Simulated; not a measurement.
**Ge₂H₆ClF: molecular dynamics (part 1 of 3)**

Ge₂H₆ClF, computed with RKS PBE0-D4/def2-mTZVP.

It belongs to a series of runs on one base structure; here: dynamics from the highest image of the converged band. Figures and captions count atoms from 1; the log counts them from 0 in places.

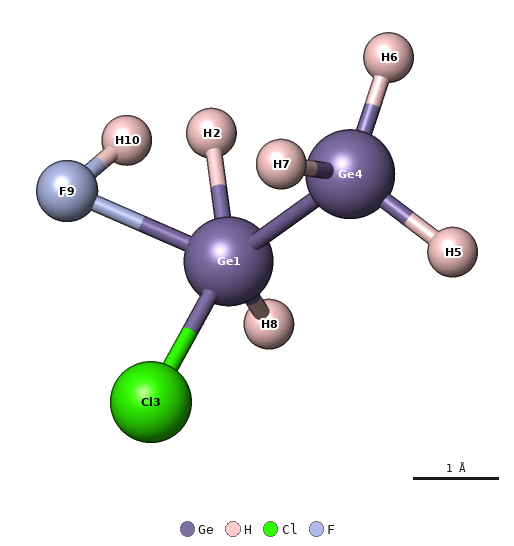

The starting structure (ball-and-stick view, seen at a tilt; atoms are numbered from 1 in the order of the input). Sticks mark near contacts.

Input file
```yaml
crystal:
  periodic: [false, false, false]
  atoms:
    - { symbol: Ge, position_ang: [0.076764, 0.198839, 0.01039] }
    - { symbol: H, position_ang: [-0.355092, 0.543215, 1.759562] }
    - { symbol: Cl, position_ang: [1.621691, -0.137705, -1.521044] }
    - { symbol: Ge, position_ang: [-1.195571, 2.049041, -0.901867] }
    - { symbol: H, position_ang: [-2.040514, 1.510553, -2.064867] }
    - { symbol: H, position_ang: [-2.096248, 2.642462, 0.189446] }
    - { symbol: H, position_ang: [-0.184279, 3.083043, -1.405699] }
    - { symbol: H, position_ang: [-0.441233, -1.234614, 0.194318] }
    - { symbol: F, position_ang: [1.638204, 0.82064, 1.238956] }
    - { symbol: H, position_ang: [0.682583, 0.767725, 1.812905] }
basis:
  gaussian: { orbitals: def2-mTZVP }
hamiltonian:
  xc: pbe0
  dispersion: d4
md:
  timestep: 0.5
  n_steps: 200
  ensemble: nve
  temperature: 300.0
  initial_velocities: maxwell_boltzmann
  seed: 9200
```

Hardware: 4 threads of Arm Neoverse V1, 24 GiB of memory available, shared host.

Command:
```bash
dft run input.yaml --threads 4 --pin off --max-ram 5120MiB --backend cpu --events-out ev --progress --plain --runs-dir out
```

Output
```
Engine: dft, aarch64-unknown-linux-gnu
Functional definition: PBE0
  parameter a = 0.25
  parameter kappa = 0.804
  parameter beta = 0.06672455060314922
  exchange = (1 - a)*pbe_x(kappa = kappa, mu = beta*pi^2/3) + a*exact_x
  correlation = pbe_c(beta = beta)
1306 factors; integrals over basis functions are off by at most 5.5e-4 eV
mean field evaluation 1: about -128351.2804 eV, gradient 3.9e1 eV
mean field evaluation 2: about -128347.2394 eV, gradient 6.7e1 eV
mean field evaluation 4: about -128353.2756 eV, gradient 2.2e0 eV
mean field evaluation 8: about -128353.2904 eV, gradient 1.0e-1 eV
mean field evaluation 16: about -128353.2904 eV, gradient 4.0e-5 eV
mean field -128353.29040025 eV, -4716.8964212242 hartree, gradient 4.0e-5 eV, S^2 0.000000; 0 other end points of the search recorded, 0 dependent functions left out
the calculation of the forces begins
reference -128353.29043374 eV, -4716.8964224550 hartree; 48, 48 occupied and 83, 83 virtual orbitals, 1306 factors
md step     0: t =     0.00 fs  T =   300.0 K  F+E_penalty+E_count = -128353.49056468 eV  E_kin = 0.310224 eV  conserved = -128353.18034068 eV  (27 SCF iters)
these checks for a lower state are left out or cut short: starts, cluster_reference, orbital_swaps, neighbouring_geometries, increment
1306 factors; integrals over basis functions are off by at most 5.6e-4 eV
mean field -128353.28398147 eV, -4716.8961853384 hartree, gradient 1.3e-5 eV, S^2 0.000000; 0 other end points of the search recorded, 0 dependent functions left out
the calculation of the forces begins
reference -128353.28401495 eV, -4716.8961865687 hartree; 48, 48 occupied and 83, 83 virtual orbitals, 1306 factors
md step     1: t =     0.50 fs  T =   293.8 K  F+E_penalty+E_count = -128353.48414167 eV  E_kin = 0.303781 eV  conserved = -128353.18036106 eV  (30 SCF iters)
[... from here on the SCF iterations and repeated set-up lines of each step are left out, up to the last step ...]
md step     2: t =     1.00 fs  T =   275.7 K  F+E_penalty+E_count = -128353.46537012 eV  E_kin = 0.285105 eV  conserved = -128353.18026515 eV  (31 SCF iters)
md step     3: t =     1.50 fs  T =   247.6 K  F+E_penalty+E_count = -128353.43608725 eV  E_kin = 0.256040 eV  conserved = -128353.18004677 eV  (30 SCF iters)
md step     4: t =     2.00 fs  T =   213.0 K  F+E_penalty+E_count = -128353.40000530 eV  E_kin = 0.220276 eV  conserved = -128353.17972895 eV  (31 SCF iters)
md step     5: t =     2.50 fs  T =   176.9 K  F+E_penalty+E_count = -128353.36230965 eV  E_kin = 0.182942 eV  conserved = -128353.17936773 eV  (25 SCF iters)
md step     6: t =     3.00 fs  T =   144.8 K  F+E_penalty+E_count = -128353.32879392 eV  E_kin = 0.149759 eV  conserved = -128353.17903521 eV  (25 SCF iters)
md step     7: t =     3.50 fs  T =   121.8 K  F+E_penalty+E_count = -128353.30474927 eV  E_kin = 0.125948 eV  conserved = -128353.17880118 eV  (25 SCF iters)
md step     8: t =     4.00 fs  T =   111.4 K  F+E_penalty+E_count = -128353.29387675 eV  E_kin = 0.115157 eV  conserved = -128353.17871944 eV  (25 SCF iters)
md step     9: t =     4.50 fs  T =   114.7 K  F+E_penalty+E_count = -128353.29746402 eV  E_kin = 0.118654 eV  conserved = -128353.17880983 eV  (26 SCF iters)
md step    10: t =     5.00 fs  T =   130.6 K  F+E_penalty+E_count = -128353.31409102 eV  E_kin = 0.135044 eV  conserved = -128353.17904728 eV  (25 SCF iters)
md step    11: t =     5.50 fs  T =   155.4 K  F+E_penalty+E_count = -128353.34001651 eV  E_kin = 0.160648 eV  conserved = -128353.17936876 eV  (25 SCF iters)
md step    12: t =     6.00 fs  T =   184.2 K  F+E_penalty+E_count = -128353.37012827 eV  E_kin = 0.190427 eV  conserved = -128353.17970137 eV  (25 SCF iters)
md step    13: t =     6.50 fs  T =   211.8 K  F+E_penalty+E_count = -128353.39905472 eV  E_kin = 0.219058 eV  conserved = -128353.17999650 eV  (31 SCF iters)
md step    14: t =     7.00 fs  T =   233.8 K  F+E_penalty+E_count = -128353.42200396 eV  E_kin = 0.241786 eV  conserved = -128353.18021833 eV  (31 SCF iters)
md step    15: t =     7.50 fs  T =   246.7 K  F+E_penalty+E_count = -128353.43541705 eV  E_kin = 0.255106 eV  conserved = -128353.18031085 eV  (31 SCF iters)
md step    16: t =     8.00 fs  T =   248.9 K  F+E_penalty+E_count = -128353.43768560 eV  E_kin = 0.257428 eV  conserved = -128353.18025737 eV  (31 SCF iters)
md step    17: t =     8.50 fs  T =   241.1 K  F+E_penalty+E_count = -128353.42936735 eV  E_kin = 0.249268 eV  conserved = -128353.18009960 eV  (31 SCF iters)
md step    18: t =     9.00 fs  T =   225.1 K  F+E_penalty+E_count = -128353.41267761 eV  E_kin = 0.232793 eV  conserved = -128353.17988477 eV  (30 SCF iters)
md step    19: t =     9.50 fs  T =   204.2 K  F+E_penalty+E_count = -128353.39080832 eV  E_kin = 0.211160 eV  conserved = -128353.17964799 eV  (27 SCF iters)
md step    20: t =    10.00 fs  T =   181.8 K  F+E_penalty+E_count = -128353.36736960 eV  E_kin = 0.187954 eV  conserved = -128353.17941570 eV  (25 SCF iters)
md step    21: t =    10.50 fs  T =   161.3 K  F+E_penalty+E_count = -128353.34595998 eV  E_kin = 0.166753 eV  conserved = -128353.17920655 eV  (25 SCF iters)
md step    22: t =    11.00 fs  T =   145.8 K  F+E_penalty+E_count = -128353.32984909 eV  E_kin = 0.150816 eV  conserved = -128353.17903331 eV  (25 SCF iters)
md step    23: t =    11.50 fs  T =   138.2 K  F+E_penalty+E_count = -128353.32176118 eV  E_kin = 0.142859 eV  conserved = -128353.17890249 eV  (26 SCF iters)
md step    24: t =    12.00 fs  T =   140.2 K  F+E_penalty+E_count = -128353.32375859 eV  E_kin = 0.144943 eV  conserved = -128353.17881537 eV  (26 SCF iters)
md step    25: t =    12.50 fs  T =   153.2 K  F+E_penalty+E_count = -128353.33721469 eV  E_kin = 0.158446 eV  conserved = -128353.17876881 eV  (26 SCF iters)
md step    26: t =    13.00 fs  T =   178.0 K  F+E_penalty+E_count = -128353.36286185 eV  E_kin = 0.184104 eV  conserved = -128353.17875779 eV  (31 SCF iters)
md step    27: t =    13.50 fs  T =   214.8 K  F+E_penalty+E_count = -128353.40087899 eV  E_kin = 0.222098 eV  conserved = -128353.17878106 eV  (31 SCF iters)
md step    28: t =    14.00 fs  T =   263.1 K  F+E_penalty+E_count = -128353.45093330 eV  E_kin = 0.272079 eV  conserved = -128353.17885470 eV  (31 SCF iters)
md step    29: t =    14.50 fs  T =   322.0 K  F+E_penalty+E_count = -128353.51198216 eV  E_kin = 0.332946 eV  conserved = -128353.17903625 eV  (31 SCF iters)
md step    30: t =    15.00 fs  T =   388.8 K  F+E_penalty+E_count = -128353.58150028 eV  E_kin = 0.402042 eV  conserved = -128353.17945827 eV  (30 SCF iters)
md step    31: t =    15.50 fs  T =   457.8 K  F+E_penalty+E_count = -128353.65354529 eV  E_kin = 0.473453 eV  conserved = -128353.18009276 eV  (30 SCF iters, 3 dispersion substeps)
md step    32: t =    16.00 fs  T =   518.9 K  F+E_penalty+E_count = -128353.71748197 eV  E_kin = 0.536548 eV  conserved = -128353.18093445 eV  (30 SCF iters, 3 dispersion substeps)
md step    33: t =    16.50 fs  T =   567.5 K  F+E_penalty+E_count = -128353.76937665 eV  E_kin = 0.586862 eV  conserved = -128353.18251463 eV  (30 SCF iters, 3 dispersion substeps)
md step    34: t =    17.00 fs  T =   585.9 K  F+E_penalty+E_count = -128353.79019738 eV  E_kin = 0.605851 eV  conserved = -128353.18434627 eV  (30 SCF iters, 3 dispersion substeps)
md step    35: t =    17.50 fs  T =   554.4 K  F+E_penalty+E_count = -128353.75790715 eV  E_kin = 0.573264 eV  conserved = -128353.18464337 eV  (30 SCF iters, 3 dispersion substeps)
md step    36: t =    18.00 fs  T =   483.2 K  F+E_penalty+E_count = -128353.68071083 eV  E_kin = 0.499688 eV  conserved = -128353.18102282 eV  (30 SCF iters, 3 dispersion substeps)
md step    37: t =    18.50 fs  T =   432.8 K  F+E_penalty+E_count = -128353.62281596 eV  E_kin = 0.447580 eV  conserved = -128353.17523615 eV  (30 SCF iters, 3 dispersion substeps)
md step    38: t =    19.00 fs  T =   478.6 K  F+E_penalty+E_count = -128353.66980635 eV  E_kin = 0.494960 eV  conserved = -128353.17484657 eV  (28 SCF iters, 3 dispersion substeps)
md step    39: t =    19.50 fs  T =   624.4 K  F+E_penalty+E_count = -128353.82656869 eV  E_kin = 0.645708 eV  conserved = -128353.18086024 eV  (31 SCF iters, 3 dispersion substeps)
md step    40: t =    20.00 fs  T =   792.6 K  F+E_penalty+E_count = -128354.00520958 eV  E_kin = 0.819609 eV  conserved = -128353.18560013 eV  (30 SCF iters, 3 dispersion substeps)
md step    41: t =    20.50 fs  T =   910.7 K  F+E_penalty+E_count = -128354.12765318 eV  E_kin = 0.941740 eV  conserved = -128353.18591317 eV  (30 SCF iters, 3 dispersion substeps)
md step    42: t =    21.00 fs  T =   962.2 K  F+E_penalty+E_count = -128354.17890538 eV  E_kin = 0.995003 eV  conserved = -128353.18390246 eV  (30 SCF iters, 3 dispersion substeps)
md step    43: t =    21.50 fs  T =   971.8 K  F+E_penalty+E_count = -128354.18678204 eV  E_kin = 1.004916 eV  conserved = -128353.18186579 eV  (30 SCF iters, 3 dispersion substeps)
md step    44: t =    22.00 fs  T =   965.1 K  F+E_penalty+E_count = -128354.17840244 eV  E_kin = 0.998001 eV  conserved = -128353.18040127 eV  (30 SCF iters, 3 dispersion substeps)
md step    45: t =    22.50 fs  T =   956.1 K  F+E_penalty+E_count = -128354.16774457 eV  E_kin = 0.988734 eV  conserved = -128353.17901099 eV  (30 SCF iters, 3 dispersion substeps)
md step    46: t =    23.00 fs  T =   968.8 K  F+E_penalty+E_count = -128354.18000121 eV  E_kin = 1.001772 eV  conserved = -128353.17822914 eV  (30 SCF iters, 3 dispersion substeps)
md step    47: t =    23.50 fs  T =  1016.5 K  F+E_penalty+E_count = -128354.22913187 eV  E_kin = 1.051159 eV  conserved = -128353.17797249 eV  (30 SCF iters, 3 dispersion substeps)
md step    48: t =    24.00 fs  T =  1102.9 K  F+E_penalty+E_count = -128354.31889009 eV  E_kin = 1.140455 eV  conserved = -128353.17843551 eV  (30 SCF iters, 3 dispersion substeps)
md step    49: t =    24.50 fs  T =  1217.2 K  F+E_penalty+E_count = -128354.43875607 eV  E_kin = 1.258672 eV  conserved = -128353.18008363 eV  (29 SCF iters, 3 dispersion substeps)
md step    50: t =    25.00 fs  T =  1336.4 K  F+E_penalty+E_count = -128354.56410580 eV  E_kin = 1.381941 eV  conserved = -128353.18216439 eV  (30 SCF iters, 3 dispersion substeps)
md step    51: t =    25.50 fs  T =  1437.5 K  F+E_penalty+E_count = -128354.67257575 eV  E_kin = 1.486439 eV  conserved = -128353.18613706 eV  (30 SCF iters, 3 dispersion substeps)
md step    52: t =    26.00 fs  T =  1467.8 K  F+E_penalty+E_count = -128354.70699736 eV  E_kin = 1.517843 eV  conserved = -128353.18915439 eV  (28 SCF iters, 3 dispersion substeps)
md step    53: t =    26.50 fs  T =  1402.8 K  F+E_penalty+E_count = -128354.63652177 eV  E_kin = 1.450653 eV  conserved = -128353.18586835 eV  (30 SCF iters, 3 dispersion substeps)
md step    54: t =    27.00 fs  T =  1309.8 K  F+E_penalty+E_count = -128354.52969392 eV  E_kin = 1.354413 eV  conserved = -128353.17528110 eV  (30 SCF iters, 3 dispersion substeps)
md step    55: t =    27.50 fs  T =  1326.0 K  F+E_penalty+E_count = -128354.54322385 eV  E_kin = 1.371176 eV  conserved = -128353.17204801 eV  (30 SCF iters, 3 dispersion substeps)
md step    56: t =    28.00 fs  T =  1488.2 K  F+E_penalty+E_count = -128354.72099085 eV  E_kin = 1.538897 eV  conserved = -128353.18209426 eV  (30 SCF iters, 3 dispersion substeps)
md step    57: t =    28.50 fs  T =  1674.8 K  F+E_penalty+E_count = -128354.92127647 eV  E_kin = 1.731860 eV  conserved = -128353.18941620 eV  (27 SCF iters, 3 dispersion substeps)
md step    58: t =    29.00 fs  T =  1772.9 K  F+E_penalty+E_count = -128355.02181786 eV  E_kin = 1.833336 eV  conserved = -128353.18848166 eV  (30 SCF iters, 3 dispersion substeps)
md step    59: t =    29.50 fs  T =  1773.1 K  F+E_penalty+E_count = -128355.01802649 eV  E_kin = 1.833576 eV  conserved = -128353.18445073 eV  (30 SCF iters, 3 dispersion substeps)
md step    60: t =    30.00 fs  T =  1725.3 K  F+E_penalty+E_count = -128354.96539222 eV  E_kin = 1.784051 eV  conserved = -128353.18134140 eV  (29 SCF iters, 3 dispersion substeps)
md step    61: t =    30.50 fs  T =  1670.3 K  F+E_penalty+E_count = -128354.90645196 eV  E_kin = 1.727188 eV  conserved = -128353.17926408 eV  (28 SCF iters, 3 dispersion substeps)
md step    62: t =    31.00 fs  T =  1633.3 K  F+E_penalty+E_count = -128354.86698248 eV  E_kin = 1.688958 eV  conserved = -128353.17802487 eV  (28 SCF iters, 3 dispersion substeps)
md step    63: t =    31.50 fs  T =  1637.2 K  F+E_penalty+E_count = -128354.87075116 eV  E_kin = 1.692972 eV  conserved = -128353.17777872 eV  (31 SCF iters, 3 dispersion substeps)
md step    64: t =    32.00 fs  T =  1686.6 K  F+E_penalty+E_count = -128354.92249850 eV  E_kin = 1.744064 eV  conserved = -128353.17843453 eV  (30 SCF iters, 3 dispersion substeps)
md step    65: t =    32.50 fs  T =  1768.6 K  F+E_penalty+E_count = -128355.00912391 eV  E_kin = 1.828894 eV  conserved = -128353.18023030 eV  (28 SCF iters, 3 dispersion substeps)
md step    66: t =    33.00 fs  T =  1857.9 K  F+E_penalty+E_count = -128355.10388249 eV  E_kin = 1.921194 eV  conserved = -128353.18268842 eV  (29 SCF iters, 3 dispersion substeps)
md step    67: t =    33.50 fs  T =  1924.2 K  F+E_penalty+E_count = -128355.17660822 eV  E_kin = 1.989778 eV  conserved = -128353.18682976 eV  (28 SCF iters, 3 dispersion substeps)
md step    68: t =    34.00 fs  T =  1911.6 K  F+E_penalty+E_count = -128355.16669635 eV  E_kin = 1.976763 eV  conserved = -128353.18993359 eV  (28 SCF iters, 3 dispersion substeps)
md step    69: t =    34.50 fs  T =  1795.0 K  F+E_penalty+E_count = -128355.04243472 eV  E_kin = 1.856123 eV  conserved = -128353.18631156 eV  (28 SCF iters, 3 dispersion substeps)
md step    70: t =    35.00 fs  T =  1646.6 K  F+E_penalty+E_count = -128354.87781106 eV  E_kin = 1.702702 eV  conserved = -128353.17510947 eV  (29 SCF iters, 3 dispersion substeps)
md step    71: t =    35.50 fs  T =  1610.7 K  F+E_penalty+E_count = -128354.83772911 eV  E_kin = 1.665544 eV  conserved = -128353.17218520 eV  (30 SCF iters, 3 dispersion substeps)
md step    72: t =    36.00 fs  T =  1720.2 K  F+E_penalty+E_count = -128354.96180188 eV  E_kin = 1.778851 eV  conserved = -128353.18295126 eV  (31 SCF iters, 3 dispersion substeps)
md step    73: t =    36.50 fs  T =  1844.6 K  F+E_penalty+E_count = -128355.09770722 eV  E_kin = 1.907452 eV  conserved = -128353.19025521 eV  (30 SCF iters, 3 dispersion substeps)
md step    74: t =    37.00 fs  T =  1869.8 K  F+E_penalty+E_count = -128355.12242214 eV  E_kin = 1.933521 eV  conserved = -128353.18890112 eV  (30 SCF iters, 3 dispersion substeps)
md step    75: t =    37.50 fs  T =  1791.4 K  F+E_penalty+E_count = -128355.03703856 eV  E_kin = 1.852473 eV  conserved = -128353.18456532 eV  (31 SCF iters, 3 dispersion substeps)
md step    76: t =    38.00 fs  T =  1663.4 K  F+E_penalty+E_count = -128354.90127075 eV  E_kin = 1.720065 eV  conserved = -128353.18120539 eV  (27 SCF iters, 3 dispersion substeps)
md step    77: t =    38.50 fs  T =  1531.3 K  F+E_penalty+E_count = -128354.76235197 eV  E_kin = 1.583477 eV  conserved = -128353.17887535 eV  (31 SCF iters, 3 dispersion substeps)
md step    78: t =    39.00 fs  T =  1425.4 K  F+E_penalty+E_count = -128354.65153427 eV  E_kin = 1.473963 eV  conserved = -128353.17757128 eV  (32 SCF iters, 3 dispersion substeps)
md step    79: t =    39.50 fs  T =  1369.0 K  F+E_penalty+E_count = -128354.59288604 eV  E_kin = 1.415626 eV  conserved = -128353.17725977 eV  (32 SCF iters, 3 dispersion substeps)
md step    80: t =    40.00 fs  T =  1367.2 K  F+E_penalty+E_count = -128354.59170014 eV  E_kin = 1.413785 eV  conserved = -128353.17791486 eV  (32 SCF iters, 3 dispersion substeps)
md step    81: t =    40.50 fs  T =  1407.3 K  F+E_penalty+E_count = -128354.63498469 eV  E_kin = 1.455246 eV  conserved = -128353.17973839 eV  (31 SCF iters, 3 dispersion substeps)
md step    82: t =    41.00 fs  T =  1464.5 K  F+E_penalty+E_count = -128354.69701532 eV  E_kin = 1.514449 eV  conserved = -128353.18256637 eV  (31 SCF iters, 3 dispersion substeps)
md step    83: t =    41.50 fs  T =  1501.0 K  F+E_penalty+E_count = -128354.73900900 eV  E_kin = 1.552159 eV  conserved = -128353.18684965 eV  (30 SCF iters, 3 dispersion substeps)
md step    84: t =    42.00 fs  T =  1461.3 K  F+E_penalty+E_count = -128354.70036879 eV  E_kin = 1.511062 eV  conserved = -128353.18930694 eV  (30 SCF iters, 3 dispersion substeps)
md step    85: t =    42.50 fs  T =  1332.2 K  F+E_penalty+E_count = -128354.56157935 eV  E_kin = 1.377576 eV  conserved = -128353.18400354 eV  (29 SCF iters, 3 dispersion substeps)
md step    86: t =    43.00 fs  T =  1205.8 K  F+E_penalty+E_count = -128354.41953716 eV  E_kin = 1.246905 eV  conserved = -128353.17263237 eV  (28 SCF iters, 3 dispersion substeps)
md step    87: t =    43.50 fs  T =  1224.1 K  F+E_penalty+E_count = -128354.43830575 eV  E_kin = 1.265837 eV  conserved = -128353.17246830 eV  (23 SCF iters, 3 dispersion substeps)
md step    88: t =    44.00 fs  T =  1388.6 K  F+E_penalty+E_count = -128354.61988848 eV  E_kin = 1.435914 eV  conserved = -128353.18397490 eV  (27 SCF iters, 3 dispersion substeps)
```

Time and hardware: the PBE0-D4/def2-mTZVP dynamics run behind this (10 atoms in its input) needed 9.8 min of wall time on 4 threads of Arm Neoverse V1. The machine was shared, and the program was a development build.
